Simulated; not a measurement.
# H···CH4NOSi: what the fields show

The calculation's input:

```
crystal:
  periodic: [false, false, false]
  atoms:
    - {symbol: H, position_ang: [-0.919644, 0.513152, -1.914147]}
    - {symbol: N, position_ang: [-0.218305, -0.540192, -1.531738]}
    - {symbol: C, position_ang: [-0.292483, 0.234713, -0.488872]}
    - {symbol: Si, position_ang: [0.408136, 0.025520, 1.261868]}
    - {symbol: O, position_ang: [-0.971331, 1.270272, -0.833279]}
    - {symbol: H, position_ang: [0.253616, -1.432322, -1.571398]}
    - {symbol: H, position_ang: [1.345129, 1.144003, 1.516175]}
    - {symbol: H, position_ang: [-0.723755, 0.059069, 2.216294]}
    - {symbol: H, position_ang: [1.118637, -1.274315, 1.345097]}
basis:
  gaussian: {orbitals: def2-TZVPP}
hamiltonian: {xc: pbe0, dispersion: d4}
output: {orbitals: {seedname: orbitals}}
```

Command:

```sh
dft run in.yaml --threads 4 --pin off --events-out ev --progress --plain --max-ram 9574MiB
```

A transition-state structure; geometry: PBE0-D4/def2-TZVP.

The calculation used RKS PBE0-D4/def2-TZVPP.

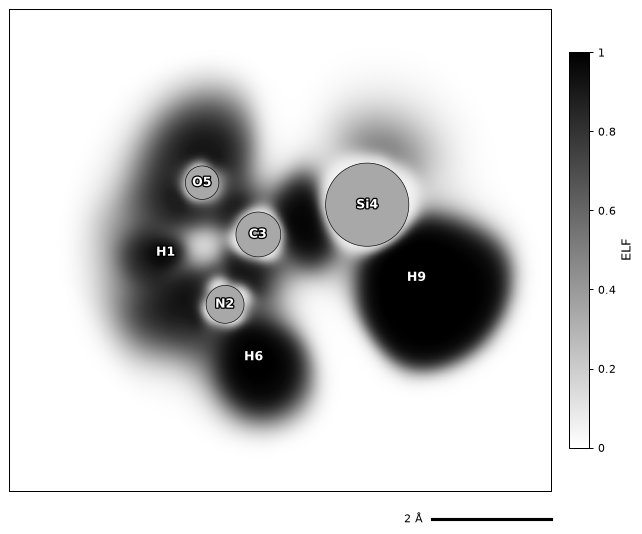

Figure 1. ELF on the plane of atoms N2, C3 and Si4. Grey discs cover the atomic cores.

What do the fields say about this system?

Atoms in the plane: H, N, C, Si and O. N2···H1 (1.32 Å): the ELF climbs to about 0.90 towards the hydrogen, whose own shell it is. C–O (1.29 Å): the ELF peaks at about 0.85 between the atoms, as expected for a polar covalent bond. C–N (1.30 Å): the ELF peaks at about 0.90 between the atoms: a covalent bond. C–Si (1.90 Å): the ELF peaks at about 1 between the atoms, as expected for a shared electron pair. N–H (1.01 Å): the ELF climbs to about 1 towards the hydrogen (a covalent bond by its length). The ELF also peaks beside N2 and O5, away from the bonds: lone-pair regions.

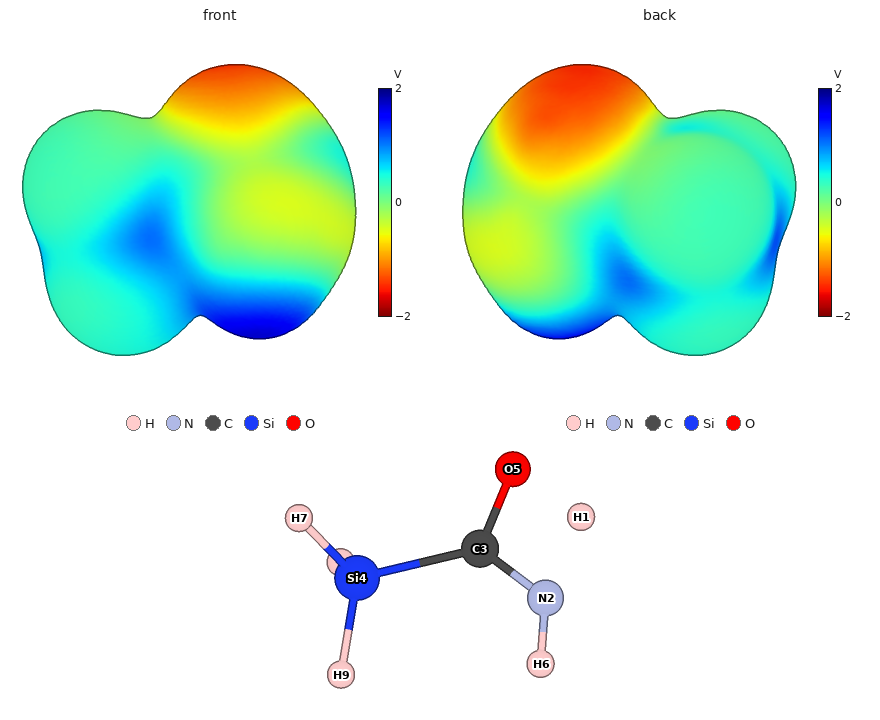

Figure 2. The molecular electrostatic potential painted on the density surface at 0.001 e/bohr³, seen from the front and from behind; red is negative and blue positive. The bare structure is drawn below in the same view.

Which sites attract a positive test charge, and which a negative one?

A positive charge is drawn to the negative regions and a negative charge to the positive ones. The most negative region (about −1.4 V) lies over O5, the most positive (about +1.6 V) over H6. O5 is a likely acceptor of a hydrogen bond.

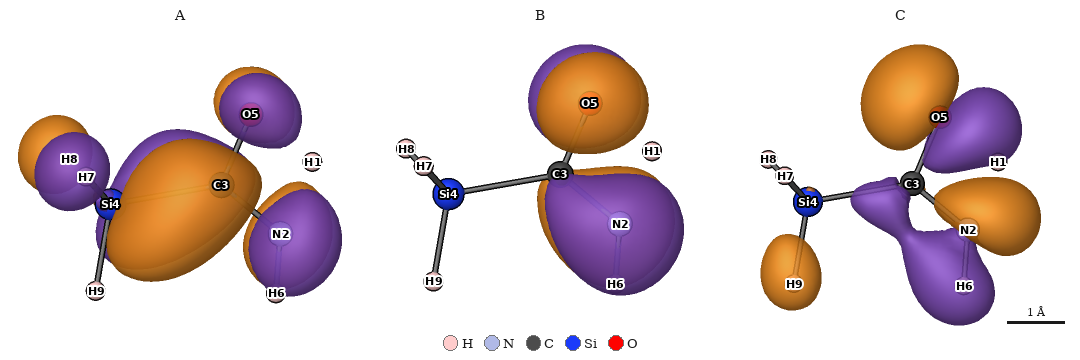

Figure 3. Three frontier orbitals at ±0.1 Å⁻³ᐟ² (orange and purple are the two phases), in no order.

Order the three orbitals by energy and name them.

C is the HOMO−1 (−8.55 eV). It lies mainly on O5 (about 55 %), N2 (about 25 %) and C3 (about 5 %); largely a combination of lone pairs on O5 and N2. B is the HOMO (−7.69 eV). Its weight (Hirshfeld) is mainly on N2 (about 45 %), O5 (about 40 %) and C3 (about 10 %); largely a combination of lone pairs on N2 and O5. A is the LUMO (−0.76 eV). By Hirshfeld shares it lies mainly on C3 (about 35 %), Si4 (about 25 %), N2 (about 20 %) and O5 (about 10 %).

What is the HOMO–LUMO gap?

6.93 eV between the orbital energies.

The PBE0-D4/def2-TZVPP run behind this (9 atoms in its input) took 1.5 s of wall time on 4 threads of Arm Neoverse V2. The host was shared with other jobs. The program was a development build.
